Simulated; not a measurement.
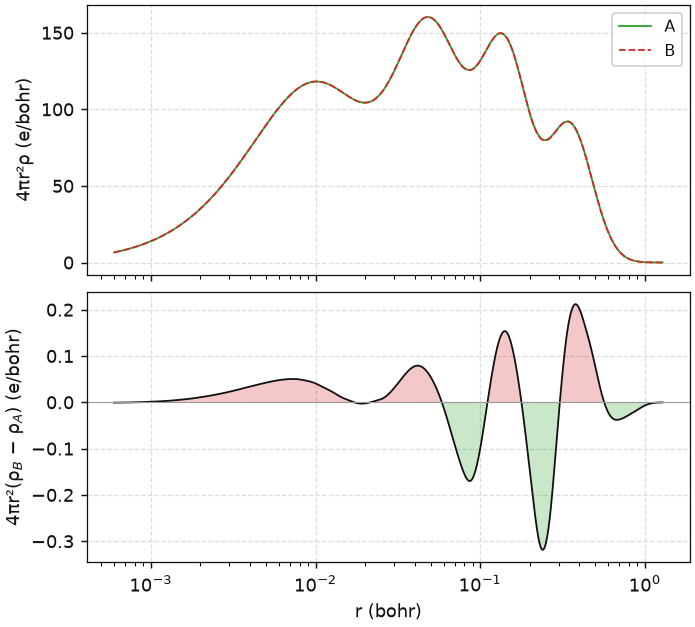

The polonium ion Po²⁹⁺ in [Kr] 4d10 4f9 was computed by two methods: PW91; exchange-only r2SCAN. Both runs are scalar-relativistic and spherical. Computed with the in-house radial solver.

The plot shows both radial densities and the radial density of run B less that of run A; on the logarithmic r axis, areas aren't charges.

A is PW91 and B is exchange-only r2SCAN.

Q: Where does the charge move between the methods?

Answer: B holds 0.041 electrons more than A where the difference is positive (most at r = 0.38 bohr) and as many fewer where it is negative (most at r = 0.24 bohr), out of 55 electrons.

Time and hardware: of two timed runs behind this, the shorter took 0.11 s of wall time and the longer 0.15 s, on one thread (processor not recorded).
